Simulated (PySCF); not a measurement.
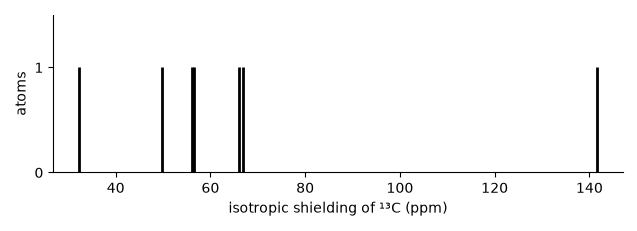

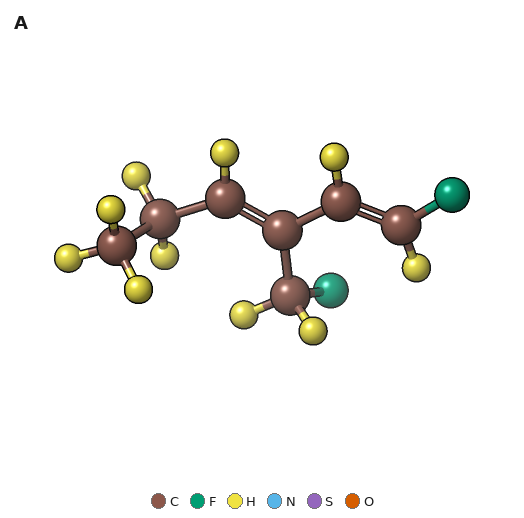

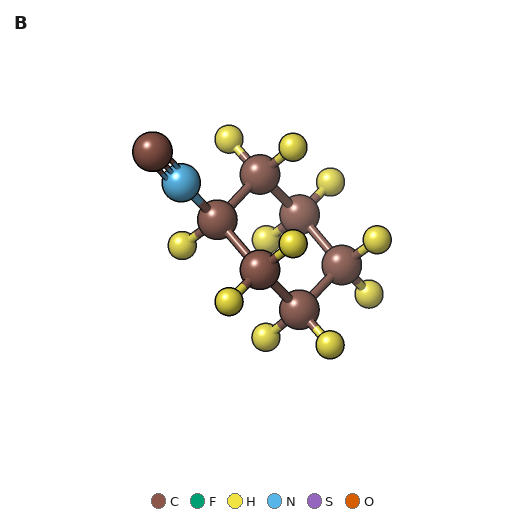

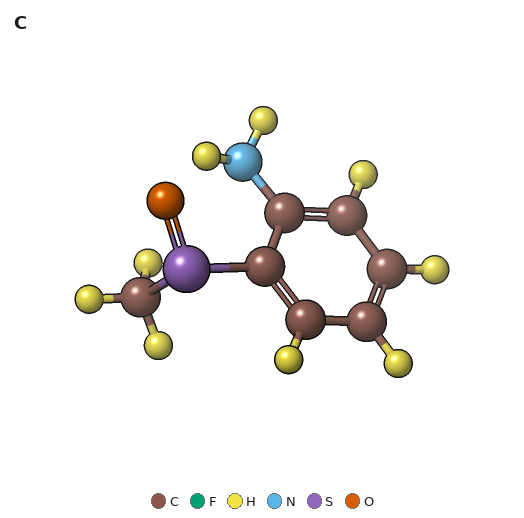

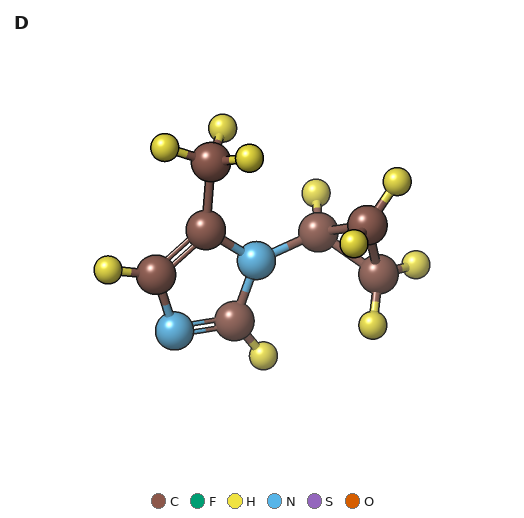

The sticks are computed shieldings of one of the molecules, for one fixed geometry (GFN2-xTB) with near-equal lines merged to their mean. Low shielding means a high chemical shift. Method: GIAO PBE0/pcSseg-1 NMR shielding, non-relativistic, gas phase (PySCF 2.14.0).

Question: Which molecule gives this pattern?

Answer: C, `C[S@](=O)c1ccccc1N`. Its 7 C atoms give lines at 32.3, 49.7, 56.1, 56.6, 65.9, 66.9, 141.5 ppm.

Time and hardware: 4 timed runs behind this (PBE0/pcSseg-1 NMR shielding; inputs of 19 atoms) needed 30 to 48 s of wall time each, on one thread (processor not recorded).
